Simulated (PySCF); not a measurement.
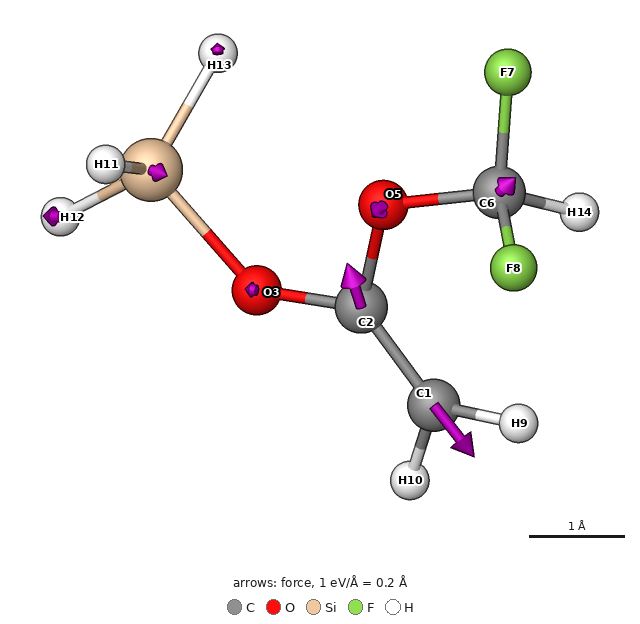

Starting geometry of C3H6F2O2Si with the computed forces as purple arrows. The picture is a ball-and-stick view, seen at a tilt.

The start comes from GFN2-xTB. Its atoms were then displaced at random by about 0.01 Å.

Computed with PBE0-D3(BJ)/def2-SVP geometry optimisation, gas phase (PySCF 2.14.0, density-fitted response routines). 

Q: What follows when this structure is relaxed?

A: It isn't relaxed: the largest force vector, on a C atom, is 3.52 eV/Å. The final displacements have little in common with the starting forces (cosine between the two patterns 0.13). The atom that moves furthest after the best rigid fit is an H atom (0.29 Å). By element the largest moves are H 0.29 Å, F 0.23 Å, O 0.22 Å, C 0.13 Å, Si 0.07 Å. Among the contacts that change: H–Si 1.435 → 1.485 Å, C–C 1.292 → 1.336 Å, C–O 1.398 → 1.371 Å, H–Si 1.463 → 1.490 Å. Among the angles between lasting bonds that change: O–Si–H 97.4° → 103.3°, H–Si–H 116.1° → 110.6°, H–C–H 114.4° → 119.9°. Over 9 geometry steps the energy falls by 5.53 kcal/mol. The run took 4.1 min on 1 thread of Intel(R) Xeon(R) Processor @ 2.50GHz, with other jobs on the host.
